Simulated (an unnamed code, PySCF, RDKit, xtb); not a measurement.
# C3H10SeSi: ranking a sample of isomers

A sample of isomers of C3H10SeSi is drawn. Aim: find which of them has the lowest free energy at 298.15 K, then its properties. The sample is small against all isomers, and the most stable one of this formula need not be in it.

The funnel: GFN2-xTB relaxations, single points with a density functional, relaxations at B3LYP-D3(BJ)/def2-SVP, harmonic vibrations (at GFN2-xTB), and a last energy at a higher level. All values are calculated.

## Step 1: Candidates

Isomers were taken from a list of plausible structures; this is a sample, not all of them. That gives 5 candidates.

| label | SMILES | spin |
| --- | --- | --- |
| c185 | CC(C)[Se][SiH3] | singlet |
| c491 | C[SiH2]C[Se]C | singlet |
| c547 | CC[SiH2][Se]C | singlet |
| c672 | CCC[SiH2][SeH] | singlet |
| c810 | C[Se]CC[SiH3] | singlet |

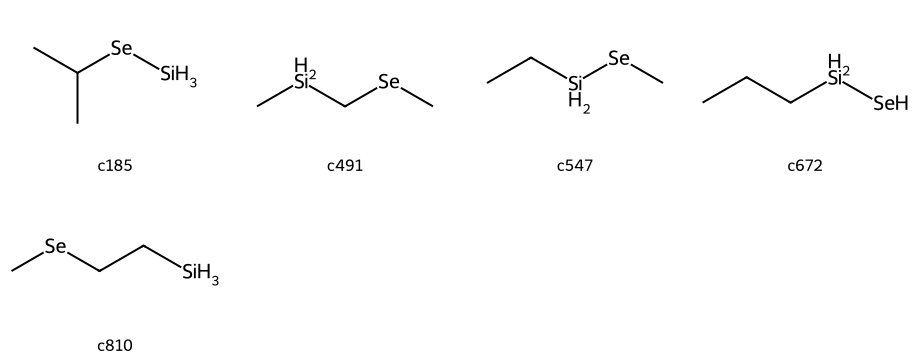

Structural formulas of the candidates.

Candidates are built by distance geometry, with a force field where one applies, in up to four conformers (letters a to d).

## Step 2: Cheap relaxation of all starts

All 18 starts are relaxed the same way. One of them, c491b (taken from a list of plausible isomers, embedded by distance geometry and UFF), in full:

Contents of start.xyz:

```xyz
15
c491b
C     -0.164819     1.855480     0.882565
C      1.604014    -0.570142     1.293546
C      2.802450    -1.286674    -1.137788
Se     3.002175     0.146060     0.103056
Si    -0.037030     0.016730     0.777129
H      0.104470     2.149024     1.932955
H     -1.178829     2.246860     0.659477
H      0.622338     2.311726     0.190267
H     -0.330016    -0.372517    -0.612543
H     -1.108369    -0.624092     1.654307
H      1.628369    -1.655521     1.280492
H      1.836288    -0.224527     2.343574
H      3.515595    -1.132422    -1.988918
H      1.804944    -1.348695    -1.548716
H      3.042315    -2.257935    -0.690617
```

Command:

```bash
$ xtb start.xyz --gfn 2 --opt
```

The program printed, cut to the lines that bear on the results:

```text
* xtb version 6.7.1
[...]
          :  # basis functions                  42          :
[...]
          :  # electrons                        32          :
[...]
          :  Hamiltonian                  GFN2-xTB          :
[...]
          :  net charge                          0          :
          :  unpaired electrons                  0          :
[...]
   *** convergence criteria satisfied after 13 iterations ***
[...]
   *** GEOMETRY OPTIMIZATION CONVERGED AFTER 15 ITERATIONS ***
[...]
   *** convergence criteria satisfied after 3 iterations ***
[...]
         ::                     SUMMARY                     ::
         :::::::::::::::::::::::::::::::::::::::::::::::::::::
         :: total energy             -16.400944636068 Eh    ::
         :: gradient norm              0.000903271841 Eh/a0 ::
         :: HOMO-LUMO gap              3.818454657599 eV    ::
         ::.................................................::
         :: SCC energy               -16.589292240806 Eh    ::
         :: -> isotropic ES            0.018408074726 Eh    ::
         :: -> anisotropic ES          0.003369860953 Eh    ::
         :: -> anisotropic XC          0.008582607189 Eh    ::
         :: -> dispersion             -0.010204290075 Eh    ::
         :: repulsion energy           0.188347604738 Eh    ::
         :: add. restraining           0.000000000000 Eh    ::
         :: total charge               0.000000000000 e     ::
         :::::::::::::::::::::::::::::::::::::::::::::::::::::
[...]
        16        2.0000           -0.3475879              -9.4583 (HOMO)
        17                         -0.2072623              -5.6399 (LUMO)
[...]
          | TOTAL ENERGY              -16.400944636068 Eh   |
          | GRADIENT NORM               0.000903271841 Eh/α |
          | HOMO-LUMO GAP               3.818454657599 eV   |
           -------------------------------------------------
[...]
```

## Step 3: The minima found

18 of the 18 relaxations converged. 18 distinct structures remain:

| label | start | SMILES after | spin | energy (kcal/mol) |
| --- | --- | --- | --- | --- |
| c185b | drawn | CC(C)[Se][SiH3] | singlet | 0.0 |
| c185a | drawn | CC(C)[Se][SiH3] | singlet | 0.4 |
| c672b | drawn | CCC[SiH2][SeH] | singlet | 3.1 |
| c672a | drawn | CCC[SiH2][SeH] | singlet | 3.2 |
| c672d | drawn | CCC[SiH2][SeH] | singlet | 3.3 |
| c672c | drawn | CCC[SiH2][SeH] | singlet | 3.5 |
| c547b | drawn | CC[SiH2][Se]C | singlet | 8.3 |
| c547a | drawn | CC[SiH2][Se]C | singlet | 8.6 |
| c547c | drawn | CC[SiH2][Se]C | singlet | 8.8 |
| c547d | drawn | CC[SiH2][Se]C | singlet | 9.4 |
| c810b | drawn | C[Se]CC[SiH3] | singlet | 27.1 |
| c810d | drawn | C[Se]CC[SiH3] | singlet | 27.5 |
| c810a | drawn | C[Se]CC[SiH3] | singlet | 27.7 |
| c810c | drawn | C[Se]CC[SiH3] | singlet | 28.0 |
| c491b | drawn | C[SiH2]C[Se]C | singlet | 32.4 |
| c491a | drawn | C[SiH2]C[Se]C | singlet | 32.6 |
| c491d | drawn | C[SiH2]C[Se]C | singlet | 33.1 |
| c491c | drawn | C[SiH2]C[Se]C | singlet | 33.3 |

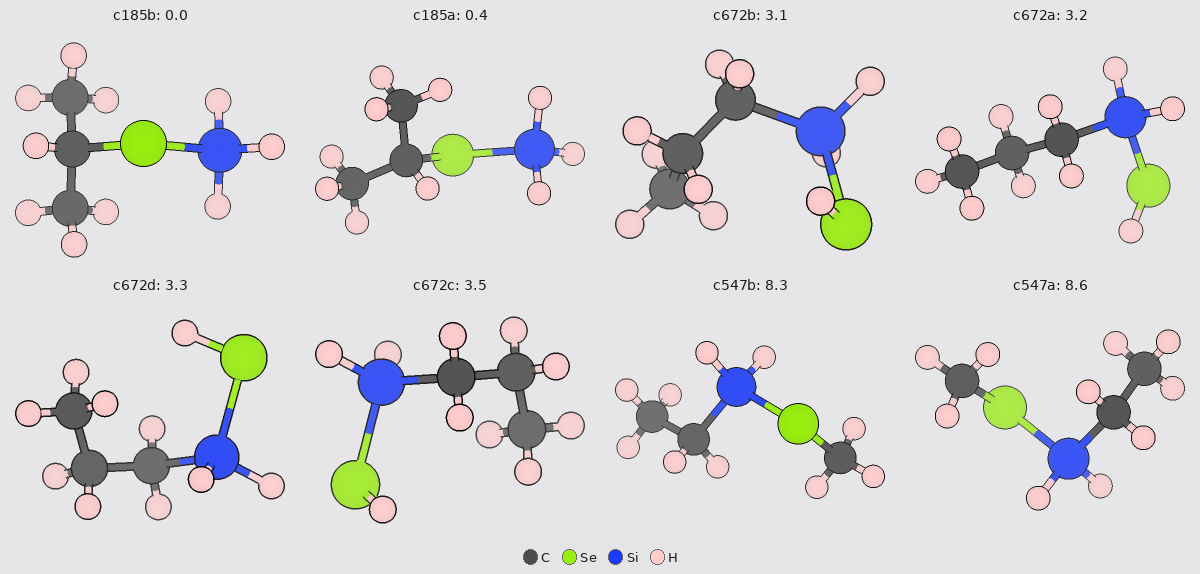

The 8 lowest minima that did not fall apart, with their GFN2-xTB energies in kcal/mol.

## Step 4: Second filter: single points

A choice of the minima (the low ones first, few conformers of a pattern, up to a cap) and the lowest that fell apart get a single point at r2SCAN-D4/def2-SVP on the tight-binding geometry, and one at HF/STO-3G for comparison. The lowest singlets are also tried as triplets at the same geometry (label ending in t). Within 30 kcal/mol but not screened, among others: c672d, c672c, c547c, c547d, c810a, c810c. The first, c185b:

Contents of input.yaml:

```yaml
crystal:
  periodic: [false, false, false]
  atoms:
    - {symbol: C, position_ang: [-1.810829, -1.499459, 1.417170]}
    - {symbol: C, position_ang: [-0.790035, -0.470741, 1.864199]}
    - {symbol: C, position_ang: [-1.358301, 0.934784, 1.900403]}
    - {symbol: Se, position_ang: [0.860620, -0.549565, 0.720730]}
    - {symbol: Si, position_ang: [0.076547, 0.002297, -1.336448]}
    - {symbol: H, position_ang: [-2.221187, -1.238695, 0.443250]}
    - {symbol: H, position_ang: [-1.361133, -2.488382, 1.353575]}
    - {symbol: H, position_ang: [-2.629450, -1.538611, 2.134934]}
    - {symbol: H, position_ang: [-0.398952, -0.739304, 2.850769]}
    - {symbol: H, position_ang: [-1.758710, 1.215066, 0.927818]}
    - {symbol: H, position_ang: [-2.165206, 0.984353, 2.630735]}
    - {symbol: H, position_ang: [-0.592701, 1.654438, 2.183993]}
    - {symbol: H, position_ang: [1.262451, -0.061959, -2.176567]}
    - {symbol: H, position_ang: [-0.495156, 1.347565, -1.320908]}
    - {symbol: H, position_ang: [-0.938096, -0.956229, -1.770513]}
basis:
  gaussian: {orbitals: def2-SVP}
magnetization: {spin_polarized: false}
hamiltonian: {xc: {name: r2SCAN}, dispersion: d4}
scf: {lower_state_search: "off"}
```

Command:

```bash
$ dft run input.yaml --threads 4 --pin off --max-ram 7830MiB --events-out events.jsonl --progress --plain --runs-dir runs
```

The program printed, cut to the lines that bear on the results:

```text
Warning: RAYON_NUM_THREADS=4 ignored (pool sized by the plan → 4); use --threads N
Functional definition: r2SCAN
  name "r2SCAN"
[...]
1596 factors; their error is unknown
[...]
mean field -76486.21375691 eV, -2810.8165113486 hartree, gradient 2.6e-6 eV, S^2 0.000000; 0 other end points of the search recorded, 0 dependent functions left out
reference -76486.21376815 eV, -2810.8165117616 hartree; 38, 38 occupied and 104, 104 virtual orbitals, 1596 factors
Total energy: -76486.31072290 eV, -2810.8200747832 hartree
Checks for a lower state left out: stability, starts, cluster_reference, orbital_swaps, neighbouring_geometries, increment
```

It took 2.2 s on 4 threads of Arm Neoverse V1, shared host; peak memory 0.2 GiB.

Relative energies in kcal/mol, each column from its lowest structure that stays in one piece:

| label | SMILES | spin | GFN2-xTB | HF/STO-3G | r2SCAN-D4/def2-SVP |
| --- | --- | --- | --- | --- | --- |
| c672b | CCC[SiH2][SeH] | singlet | 3.1 | 2.9 | 0.0 |
| c672a | CCC[SiH2][SeH] | singlet | 3.2 | 1.8 | 0.3 |
| c547a | CC[SiH2][Se]C | singlet | 8.6 | 0.0 | 2.7 |
| c547b | CC[SiH2][Se]C | singlet | 8.3 | 0.0 | 3.4 |
| c185a | CC(C)[Se][SiH3] | singlet | 0.4 | 9.6 | 8.1 |
| c185b | CC(C)[Se][SiH3] | singlet | 0.0 | 10.1 | 8.3 |
| c810b | C[Se]CC[SiH3] | singlet | 27.1 | 24.9 | 27.1 |
| c810d | C[Se]CC[SiH3] | singlet | 27.5 | 25.9 | 27.2 |
| c547at | CC[SiH2][Se]C | triplet | – | – | 114.4 |
| c672bt | CCC[SiH2][SeH] | triplet | – | – | 123.2 |

## Step 5: Relaxing the best candidates

3 candidates are relaxed at B3LYP-D3(BJ)/def2-SVP (chosen among the lowest in one piece, one conformer a pattern). The first, c672b:

Contents of input.yaml:

```yaml
crystal:
  periodic: [false, false, false]
  atoms:
    - {symbol: C, position_ang: [1.148077, 1.568569, 0.842094]}
    - {symbol: C, position_ang: [0.638755, 0.240498, 1.382008]}
    - {symbol: C, position_ang: [1.732928, -0.823190, 1.434498]}
    - {symbol: Se, position_ang: [0.799328, -1.552512, -1.805288]}
    - {symbol: Si, position_ang: [2.473630, -1.306489, -0.254155]}
    - {symbol: H, position_ang: [1.993082, 1.921556, 1.429864]}
    - {symbol: H, position_ang: [1.467832, 1.461910, -0.192444]}
    - {symbol: H, position_ang: [0.363715, 2.320900, 0.879546]}
    - {symbol: H, position_ang: [0.235387, 0.389351, 2.387444]}
    - {symbol: H, position_ang: [-0.181629, -0.111252, 0.749927]}
    - {symbol: H, position_ang: [1.329409, -1.721584, 1.907405]}
    - {symbol: H, position_ang: [2.542129, -0.473405, 2.076630]}
    - {symbol: H, position_ang: [3.167871, -2.589968, -0.140839]}
    - {symbol: H, position_ang: [3.342138, -0.296319, -0.849767]}
    - {symbol: H, position_ang: [-0.108605, -2.238850, -0.931521]}
basis:
  gaussian: {orbitals: def2-SVP}
magnetization: {spin_polarized: false, initial_magnetization: 0}
hamiltonian: {xc: {name: B3LYP}, dispersion: d3bj}
scf: {lower_state_search: "off"}
relax: {f_tol: 0.006}
```

Command:

```bash
$ dft run input.yaml --threads 4 --pin off --max-ram 7830MiB --events-out events.jsonl --progress --plain --runs-dir runs
```

The program printed, cut to the lines that bear on the results:

```text
Warning: RAYON_NUM_THREADS=4 ignored (pool sized by the plan → 4); use --threads N
[...]
Functional definition: B3LYP
  name "B3LYP"
[...]
1550 factors; integrals over basis functions are off by at most 3.1e-4 eV
[...]
mean field -76491.12513539 eV, -2810.9970011786 hartree, gradient 6.4e-6 eV, S^2 0.000000; 0 other end points of the search recorded, 0 dependent functions left out
[...]
Atom 11 at     2.544514    -0.559466     2.058497 Å, force     0.000326    -0.001435    -0.000674 eV/Å
Atom 12 at     3.190331    -2.577642    -0.103776 Å, force     0.000238     0.000313     0.000602 eV/Å
Atom 13 at     3.282421    -0.276095    -0.855472 Å, force     0.000515     0.000069    -0.000211 eV/Å
Atom 14 at     0.055233    -2.634203    -1.077853 Å, force     0.000429     0.002750    -0.003122 eV/Å
Dipole moment:     0.001593     0.002812     0.341908 e Å
Checks for a lower state left out: stability, starts, cluster_reference, orbital_swaps, neighbouring_geometries, increment
```

Wall time 30 s (4 threads of Arm Neoverse V1, shared host); peak memory 0.39 GiB.

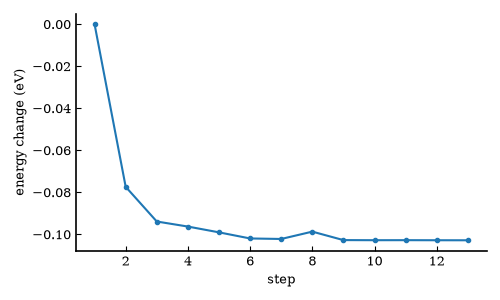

Energy along the run, all evaluated steps.

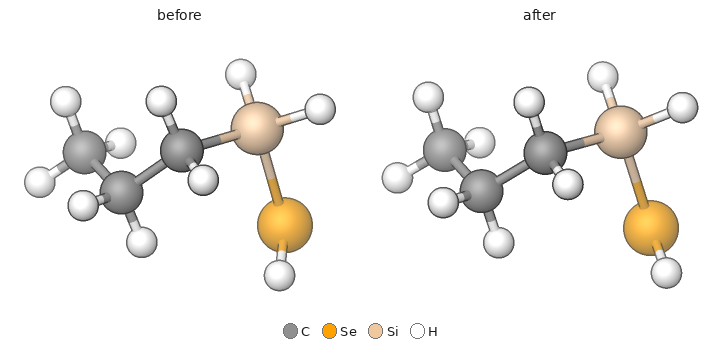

Before and after, at one scale.

After the run. Bond lengths: C1–C2 1.528 Å, C2–C3 1.536 Å, C3–Si5 1.892 Å, Se4–Si5 2.309 Å, C1–H6 1.103 Å, C1–H7 1.102 Å, C1–H8 1.101 Å, C2–H9 1.104 Å, C2–H10 1.103 Å, C3–H11 1.104 Å, C3–H12 1.107 Å, Si5–H13 1.492 Å, Si5–H14 1.490 Å, Se4–H15 1.477 Å. Some angles: C1–C2–C3 113.9°, C2–C3–Si5 116.7°, C3–Si5–Se4 111.9°, C1–C2–H9 109.4°, C1–C2–H10 109.1°, C3–C2–H9 108.9°, C3–C2–H10 109.0°, C2–C1–H6 111.4°, C2–C1–H7 111.5°, C2–C1–H8 111.2°.

## Step 6: After refinement

| label | spin | r2SCAN-D4/def2-SVP (kcal/mol) | B3LYP-D3(BJ)/def2-SVP, relaxed (kcal/mol) | time |
| --- | --- | --- | --- | --- |
| c672b | singlet | 0.0 | 0.0 | 30 s |
| c547a | singlet | 2.7 | 3.0 | 28 s |
| c185a | singlet | 8.1 | 8.3 | 38 s |

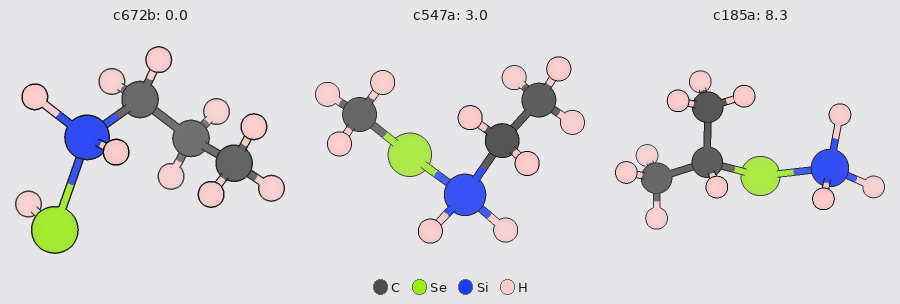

The relaxed structures, with energies at B3LYP-D3(BJ)/def2-SVP in kcal/mol.

## Step 7: Are they minima? Harmonic frequencies

The lowest few in one piece go on as finalists. In this search the thermal terms come from GFN2-xTB at its own nearest minimum. The first, c672b:

Contents of start.xyz:

```xyz
15
c672b
C      1.170166     1.632813     0.875647
C      0.642864     0.303435     1.414117
C      1.684531    -0.825836     1.414588
Se     0.754032    -1.593031    -1.858711
Si     2.401428    -1.321639    -0.264154
H      2.063084     1.966005     1.431051
H      1.449844     1.556156    -0.187716
H      0.409755     2.425114     0.957303
H      0.269666     0.446125     2.443211
H     -0.226731    -0.011063     0.812228
H      1.252910    -1.741460     1.856442
H      2.544514    -0.559466     2.058497
H      3.190331    -2.577642    -0.103776
H      3.282421    -0.276095    -0.855472
H      0.055233    -2.634203    -1.077853
```

Command:

```bash
$ xtb start.xyz --gfn 2 --ohess tight
```

The program printed, cut to the lines that bear on the results:

```text
[...]
         ::                     SUMMARY                     ::
         :::::::::::::::::::::::::::::::::::::::::::::::::::::
         :: total energy             -16.447804541447 Eh    ::
         :: gradient norm              0.000092291804 Eh/a0 ::
         :: HOMO-LUMO gap              4.421625631009 eV    ::
         ::.................................................::
         :: SCC energy               -16.635065958022 Eh    ::
         :: -> isotropic ES            0.021850252154 Eh    ::
         :: -> anisotropic ES          0.003022999335 Eh    ::
         :: -> anisotropic XC          0.007177687348 Eh    ::
         :: -> dispersion             -0.010498389407 Eh    ::
         :: repulsion energy           0.187261416576 Eh    ::
         :: add. restraining           0.000000000000 Eh    ::
         :: total charge               0.000000000000 e     ::
         :::::::::::::::::::::::::::::::::::::::::::::::::::::
[...]
          | TOTAL ENERGY              -16.447804541452 Eh   |
          | TOTAL ENTHALPY            -16.321470888895 Eh   |
          | TOTAL FREE ENERGY         -16.365522353870 Eh   |
          | GRADIENT NORM               0.000092316062 Eh/α |
[...]
```

## Step 8: Thermal terms of the finalists

As xtb prints them, at 298.15 K, with its own treatment of low modes:

| label | SMILES | spin | lowest mode (cm⁻¹) | zero-point (kcal/mol) | G − E (kcal/mol) |
| --- | --- | --- | --- | --- | --- |
| c672b | CCC[SiH2][SeH] | singlet | 40 | 73.2 | 51.6 |
| c547a | CC[SiH2][Se]C | singlet | 26 | 74.0 | 52.2 |
| c185a | CC(C)[Se][SiH3] | singlet | 39 | 73.2 | 51.8 |

## Step 9: The final energy

Each finalist gets a single point at CCSD(T)/def2-SVP + MP2/def2-TZVPP - MP2/def2-SVP.

c672b, CCSD(T)/def2-SVP:

Contents of input.yaml:

```yaml
crystal:
  periodic: [false, false, false]
  atoms:
    - symbol: C
      position_ang: [1.170166, 1.632813, 0.875647]
    - symbol: C
      position_ang: [0.642864, 0.303435, 1.414117]
    - symbol: C
      position_ang: [1.684531, -0.825836, 1.414588]
    - symbol: Se
      position_ang: [0.754032, -1.593031, -1.858711]
    - symbol: Si
      position_ang: [2.401428, -1.321639, -0.264154]
    - symbol: H
      position_ang: [2.063084, 1.966005, 1.431051]
    - symbol: H
      position_ang: [1.449844, 1.556156, -0.187716]
    - symbol: H
      position_ang: [0.409755, 2.425114, 0.957303]
    - symbol: H
      position_ang: [0.269666, 0.446125, 2.443211]
    - symbol: H
      position_ang: [-0.226731, -0.011063, 0.812228]
    - symbol: H
      position_ang: [1.252910, -1.741460, 1.856442]
    - symbol: H
      position_ang: [2.544514, -0.559466, 2.058497]
    - symbol: H
      position_ang: [3.190331, -2.577642, -0.103776]
    - symbol: H
      position_ang: [3.282421, -0.276095, -0.855472]
    - symbol: H
      position_ang: [0.055233, -2.634203, -1.077853]
basis:
  gaussian: {orbitals: def2-SVP}
total_charge: 0
correlation: {method: ccsd_t, frozen_orbitals: {Se: 9, C: 1, H: 0, Si: 5}}
```

Command:

```bash
$ dft run input.yaml --threads 4 --pin off --max-ram 7830MiB --events-out events.jsonl --progress --plain --runs-dir runs
```

The program printed, cut to the lines that bear on the results:

```text
Warning: RAYON_NUM_THREADS=4 ignored (pool sized by the plan → 4); use --threads N
Functional definition: HF
  name "HF"
[...]
1435 factors; integrals over basis functions are off by at most 1.2e-3 eV
[...]
mean field -76403.12114183 eV, -2807.7629140666 hartree, gradient 4.4e-6 eV, S^2 0.000000; 0 other end points of the search recorded, 0 dependent functions left out
17 core orbitals not correlated: weight in the atoms' cores, before any rotation towards them, 1.000 or more for the frozen orbitals, at most 0.000 for the correlated occupied ones
reference -76403.12114183 eV, -2807.7629140666 hartree; 21, 21 occupied and 104, 104 virtual orbitals, 1435 factors
second order -21.12049413 eV of doubles, -0.00000000 eV of singles
cycle   1  -22.22602940 eV  change    -1.1e0 eV  update   9.4e-2
[...]
cycle   8  -22.91193342 eV  change   -1.2e-5 eV  update   2.3e-5
perturbative correction -0.65608576 eV, -0.0241107071 hartree
Total energy: -76426.68916101 eV, -2808.6290227966 hartree
```

Wall time 26 s (4 threads of Arm Neoverse V1, shared host); peak memory 1.1 GiB.

## Step 10: c672b at MP2/def2-TZVPP

Contents of input.yaml:

```yaml
crystal:
  periodic: [false, false, false]
  atoms:
    - {symbol: C, position_ang: [1.170166, 1.632813, 0.875647]}
    - {symbol: C, position_ang: [0.642864, 0.303435, 1.414117]}
    - {symbol: C, position_ang: [1.684531, -0.825836, 1.414588]}
    - {symbol: Se, position_ang: [0.754032, -1.593031, -1.858711]}
    - {symbol: Si, position_ang: [2.401428, -1.321639, -0.264154]}
    - {symbol: H, position_ang: [2.063084, 1.966005, 1.431051]}
    - {symbol: H, position_ang: [1.449844, 1.556156, -0.187716]}
    - {symbol: H, position_ang: [0.409755, 2.425114, 0.957303]}
    - {symbol: H, position_ang: [0.269666, 0.446125, 2.443211]}
    - {symbol: H, position_ang: [-0.226731, -0.011063, 0.812228]}
    - {symbol: H, position_ang: [1.252910, -1.741460, 1.856442]}
    - {symbol: H, position_ang: [2.544514, -0.559466, 2.058497]}
    - {symbol: H, position_ang: [3.190331, -2.577642, -0.103776]}
    - {symbol: H, position_ang: [3.282421, -0.276095, -0.855472]}
    - {symbol: H, position_ang: [0.055233, -2.634203, -1.077853]}
basis:
  gaussian:
    orbitals: def2-TZVPP
correlation:
  method: mp2
  frozen_orbitals: {Se: 9, C: 1, H: 0, Si: 5}
```

Command:

```bash
$ dft run input.yaml --threads 4 --pin off --max-ram 7830MiB --events-out events.jsonl --progress --plain --runs-dir runs
```

The program printed, cut to the lines that bear on the results:

```text
Warning: RAYON_NUM_THREADS=4 ignored (pool sized by the plan → 4); use --threads N
[... 2 set-up lines as earlier in the session ...]
[...]
1887 factors; integrals over basis functions are off by at most 8.9e-4 eV
[...]
mean field -76417.49555620 eV, -2808.2911640515 hartree, gradient 3.4e-6 eV, S^2 0.000000; 0 other end points of the search recorded, 0 dependent functions left out
17 core orbitals not correlated: weight in the atoms' cores, before any rotation towards them, 1.000 or more for the frozen orbitals, at most 0.000 for the correlated occupied ones
reference -76417.49555620 eV, -2808.2911640515 hartree; 21, 21 occupied and 285, 285 virtual orbitals, 1887 factors
second order -25.45004877 eV of doubles, -0.00000000 eV of singles
Total energy: -76442.94560497 eV, -2809.2264360931 hartree
```

Wall time 8.7 s (4 threads of Arm Neoverse V1, shared host); peak memory 1.1 GiB.

(Continued in part 2 of 2.)
